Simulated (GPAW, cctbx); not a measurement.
# How the k-point mesh changes the density of ZnPt₃

ZnPt₃ (space group Pm3̄m, No. 221); a = 3.930 Å. Three structure factors of the conventional cell, by PBE in GPAW, with meshes from 2 × 2 × 2 to 6 × 6 × 6 at a cutoff of 450 eV. The cell and the atoms were relaxed with PBE first.

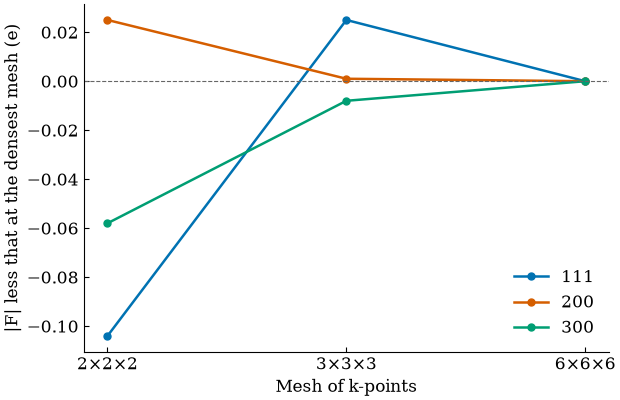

At 2 × 2 × 2 the worst of the three is off by 0.104 e from the last run. At 3 × 3 × 3, the last step before it, the difference is 0.025 e at most. Bonding changes these structure factors by 0.58, 0.46 and 0.11 e.

Unless a measurement is named, the values are calculated.

What the underlying runs cost (ZnPt3), on shared hosts:

| program | run | level | atoms | k-mesh | cutoff | hardware | runs | wall time |
| --- | --- | --- | --- | --- | --- | --- | --- | --- |
| GPAW | SCF and density | PBE | 4 | 6×6×6 | 450 eV | 4 MPI ranks of Arm Neoverse N1 | 1 | 17 s |
| cctbx | structure factors | – | – | – | – | 1 thread of Arm Neoverse N1 | 3 | 0.44 to 0.47 s each |
| GPAW | SCF and density | PBE | 4 | 2×2×2 | 450 eV | 4 MPI ranks of Arm Neoverse N1 | 1 | 12 s |
| GPAW | SCF and density | PBE | 4 | 3×3×3 | 450 eV | 4 MPI ranks of Arm Neoverse N1 | 1 | 11 s |

Each time is that of one step. Some steps read the files of earlier runs, which need not all be listed here.
